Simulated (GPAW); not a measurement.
# Polarising 1T-PbSTe monolayer with a field along the normal

The dipole of the cell at several fields, atoms fixed. What does the strongest field give, and what length does the slope stand for?

**Method.** GPAW 26.7.0, plane waves (400 eV), PAW setups, PBE, 9×9 mesh, a dipole layer in the vacuum; geometry relaxed without an applied field with GPAW. The cell's area is 12.57 Å², and e/ε0 = 180.95 V Å.

Results, with one row withheld:

```tsv
field (V/Å)	dipole (e Å)
−0.2	−0.1380
−0.1	−0.0940
−0.05	−0.0720
0.05	−0.0279
0.1	−0.0059
0.2	0.0382
0.3	?
```

Q: What is the dipole at 0.3 V/Å?

Worked answer. A line through the 6 points has the slope α = 0.441 e Å per V/Å and the intercept p₀ = −0.0499 e Å (r.m.s. residual 2.7e−05). At 0.3 V/Å it gives p = −0.0499 + 0.441 × 0.3 = 0.0822 e Å; the run gives 0.0824 e Å, so the response stays linear to 0.1 % of the induced part. Dividing by ε0 and the area: α/(ε0 A) = 0.441 × 180.95 / 12.57 = 6.34 Å, against 4.05 Å between the outer nuclei.

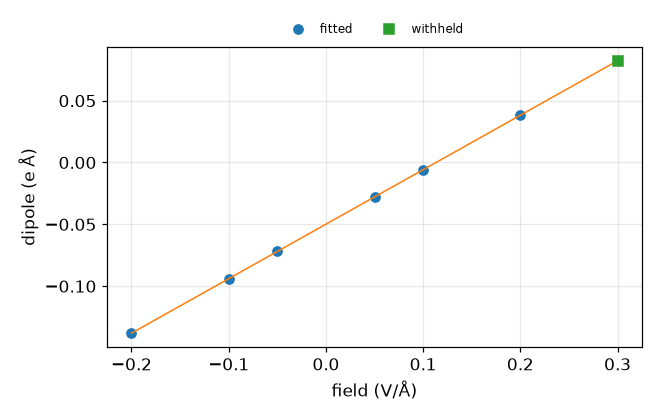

The line and the withheld run.

**Limits.** This is the electronic response alone; ions that move would add to it in polar layers. No run was spin-polarised, so magnetic states weren't tested. Spin-orbit coupling is left out, which matters for the heavier atoms here. Layers with unlike faces were relaxed with their cell in a fully periodic cell without the dipole layer, so their atoms felt a small spurious field.

Wall times in the study that this comes from, which may hold more runs than are used here (GPAW, PBE, TePbS, 3 atoms, k-mesh 9×9), all on 1 thread of Intel Xeon Platinum 8488C (Sapphire Rapids), shared host:

| run | cutoff | runs | wall time |
| --- | --- | --- | --- |
| relaxation | 600 eV | 1 | 11 min |
| whole script | 400 eV | 8 | 22 to 63 s each |

[Logs are printed without paths, hosts, clocks, repeated set-up lines and the standing remarks that a program may print on its own settings, such as how far it seeks lower states.]
